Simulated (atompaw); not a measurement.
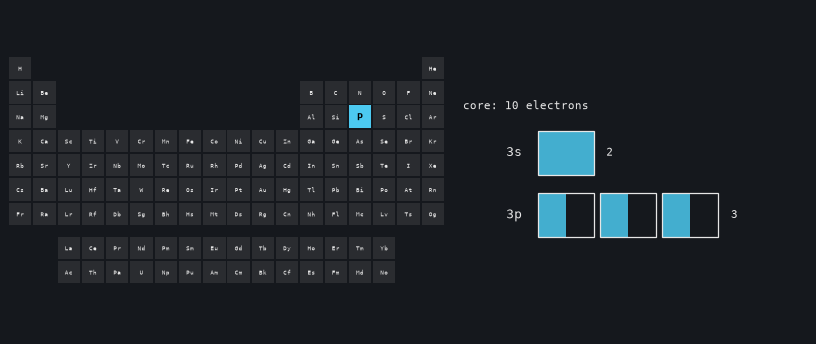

Figure 1. Left, the place of phosphorus in the periodic table; right, the valence shells of the reference configuration: a box for each of the 2l + 1 orbitals, shaded by the share of the shell that is filled, with the electron count at the right.

Run report: P, pseudopotential generation

Phosphorus (P, Z = 15), core [Ne], reference valence 3s2 3p3, valence charge 5. Computed at this level: PAW (atompaw) potential, PBE, scalar-relativistic, made with atompaw 4.2.0.5.

### Input
```
P 15
GGA-PBE scalarrelativistic loggrid 1500 logderivrange -3 5 201
3 3 0 0 0 0
3 1 3
0 0 0
c
c
v
c
v
1
1.85 1.50 1.65 1.65
y
3.85
n
y
0.75
n
custom rrkj gramschmidtortho sinc
bessel
1.85
1.85
1.85
1.26
```

The lines that ask for output files, and the closing END, are left off the end of the input.

Hardware: 1 CPU thread, shared host.

Run as:
```bash
atompaw < P.input > P.log
```

### The program's output
```
 Completed calculations for P (AE)

 Exchange-correlation type: GGA, Perdew-Burke-Ernzerhof

 Radial integration grid is logarithmic
 r0 =   5.3031253E-04 h =   7.9546880E-03   n =      1500 rmax =   8.0000000E+01

 Scalar relativistic calculation

 AEatom converged in  32 iterations
   nz     =  15.00
   delta  =       8.970348567620E-17

 All Electron Orbital energies:
  n  l      occupancy      energy
  1  0      2.0000000E+00 -1.5318380E+02
  2  0      2.0000000E+00 -1.2788127E+01
  3  0      2.0000000E+00 -1.0267284E+00
  2  1      6.0000000E+00 -9.1500967E+00
  3  1      3.0000000E+00 -4.0474358E-01

 Total energy
   Total                    :     -683.80432759913162

 ---
 Completed calculations for P (SC)

 Exchange-correlation type: GGA, Perdew-Burke-Ernzerhof

 Radial integration grid is logarithmic
 r0 =   5.3031253E-04 h =   7.9546880E-03   n =      1500 rmax =   8.0000000E+01

 Scalar relativistic calculation

 SCatom converged in   1 iterations
   nz     =  15.00
   delta  =       4.189078590474E-17

 Valence Electron Orbital energies:
  n  l      occupancy      energy
   3  0      2.0000000E+00 -1.0267284E+00
   3  1      3.0000000E+00 -4.0474358E-01

 Total energy
   Total                    :     -683.80432760087933
   Valence                  :      -55.14064072563057

 PAW parameters:
       lmax =            1
         rc =    1.8574050333834640
        irc =         1027
   rc_shape =    1.5102767012112630
    rc_vloc =    1.6616001824449453
    rc_core =    1.6616001824449453
   Vloc: truncated form - Vps(r)=A.sin(qr)/r for r<rc
   Projector type: RRKJ pseudization + Gram-Schmidt ortho.
   Sinc^2 compensation charge shape zeroed at   1.5103E+00

 Number of basis functions     4
 No.   n  nodes  l      Energy         Cp coeff         Occ
  1    3    2    0   -0.1026728E+01  0.1000000E+01  0.2000000E+01
  2  999    3    0    0.3850000E+01  0.1910955E+00  0.0000000E+00
  3    3    1    1   -0.4047436E+00  0.1000000E+01  0.3000000E+01
  4  999    2    1    0.7500000E+00 -0.1650477E+00  0.0000000E+00

 Eigenvalues of overlap operator (in the basis of projectors):
    1        4.17291095E-01
    2        1.16254635E+00
    3        1.73204331E+00
    4        6.29963963E+02

 Orbital leakage outside PAW augmentation regions
   orb  is_core?  %out_of_sphere
   1 0    T           0.00
   2 0    T           0.01
   3 0    F          46.39
   2 1    T           0.03
   3 1    F          64.98

 Summary of PAW energies
   Total valence energy     :    -55.14065797651517
   Smooth energy            :     17.79297933480125
   One center               :    -72.93363731131642
   Smooth kinetic           :      5.03229942474429
   Vloc energy              :      2.72983134933800
   Smooth exch-corr         :     -3.68959479580615
   One-center xc            :    -42.29507207730617

  Detected negative values for pseudo core + nhat
    which may cause trouble
  Please try reducing rc_core and or adjusting compensation charge shape
```

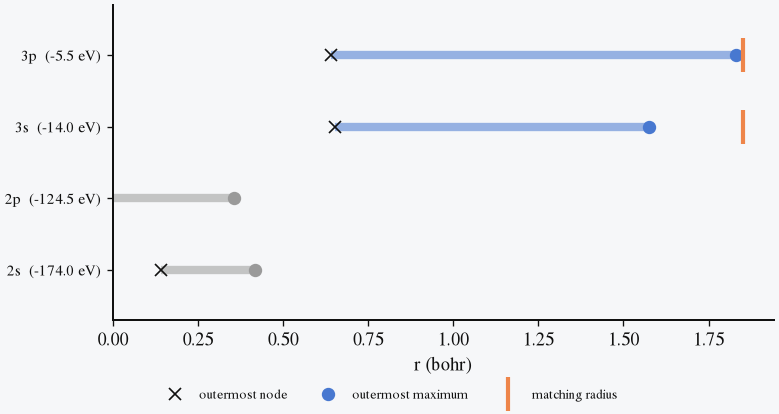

Figure 2. Outer shells of the all-electron reference atom: each bar runs from the outermost node (or the nucleus) to the outermost maximum of u(r); the tick is the radius chosen for the pseudo-wave. Shells without a tick have no pseudo-wave of their own. Levels, nodes and maxima are from ld1.x, scalar-relativistic.

- Radii against the shells: 3s: 1.85 bohr, outside the maximum; 3p: 1.85 bohr, outside the maximum.

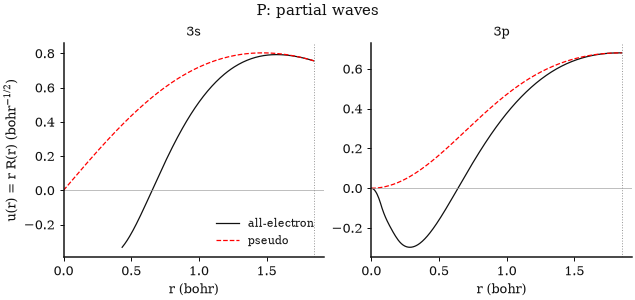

Figure 3. All-electron valence functions (solid) with their pseudo partners (dashed). Dotted lines mark the matching radii. The innermost oscillations of some all-electron curves aren't drawn. Pseudo-waves: 3s has no node; 3p has no node.

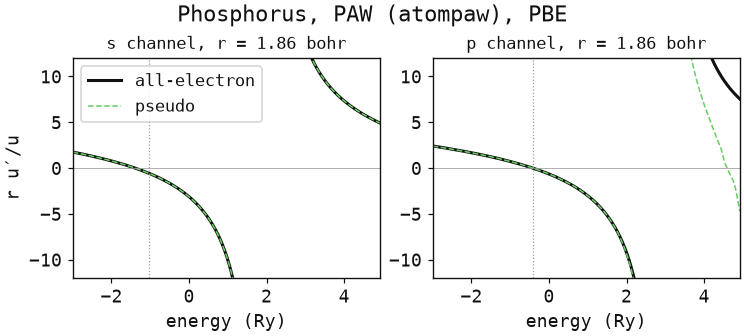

Figure 4. Logarithmic derivatives r u′/u at the test radius against energy, all-electron atom (solid) and pseudo-atom (dashed). Here u = r R(r). The dotted line marks the reference energy of the channel.

- Poles, where the radial function vanishes at the test radius: s: all-electron at 2.0 Ry, pseudo at 2.0 Ry; p: all-electron at 3.0 Ry, pseudo at 2.9 Ry.
- Zeros of the logarithmic derivative: s: all-electron -1.4 Ry, pseudo -1.4 Ry; p: all-electron -0.4 Ry, pseudo -0.4 and 4.6 Ry.

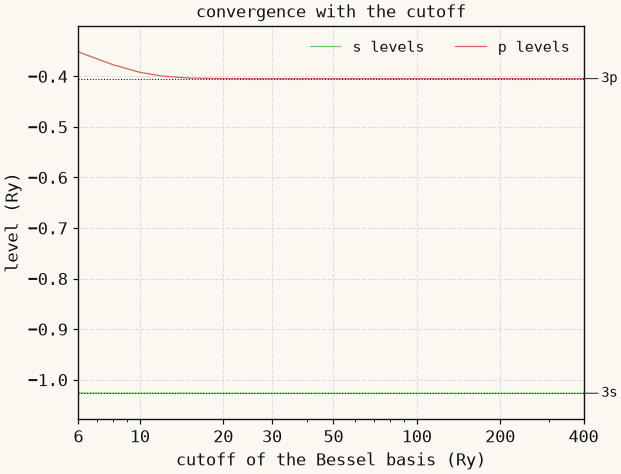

Figure 5. The pseudo-atom Hamiltonian at the reference potential is diagonalised in spherical Bessel functions (20 bohr box) up to the cutoff. Curves: the lowest levels of each channel that holds a bound state. Dotted lines: the all-electron valence levels.

- Ghost states: no ghost state below the valence levels in the s, p, d, f channels. The curves of the valence states settle on the dotted lines.
- All-electron valence levels: 3s: -1.03 Ry; 3p: -0.40 Ry.

### Summary

- outcome: generated
- cutoffs needed: 15 Ry and 21 Ry (the cutoffs, on a coarse ladder, from which the occupation-weighted sum of valence levels, in a spherical-Bessel basis at the reference potential, stays within 10 and 1 mRy of its value at 400 Ry); ghost states and empty shells don't enter this sum
- ghost test: no ghost state below the valence levels in the s, p, d, f channels (spherical-Bessel basis up to 400 Ry, 20 bohr box)
- lowest eigenvalue of the overlap operator S in a Bessel basis (separate test): 0.59 (p channel)
- overlap eigenvalues printed by atompaw (projector basis): 0.417, 1.16, 1.73, 630
- warning: the pseudo core plus compensation charge is negative at some radii, so no UPF file was written
- share of each valence orbital outside the PAW sphere: 3s 46 %, 3p 65 %
- range over which the phases arctan(r u′/u) at the test radius agree within 0.05 rad (a looser test near the poles than one of phase shifts): s: over the whole range computed; p: up to about 3.8 Ry
- valence energy, all-electron and PAW: −55.1406 and −55.1407 Ry
- wall time: 1.8 s
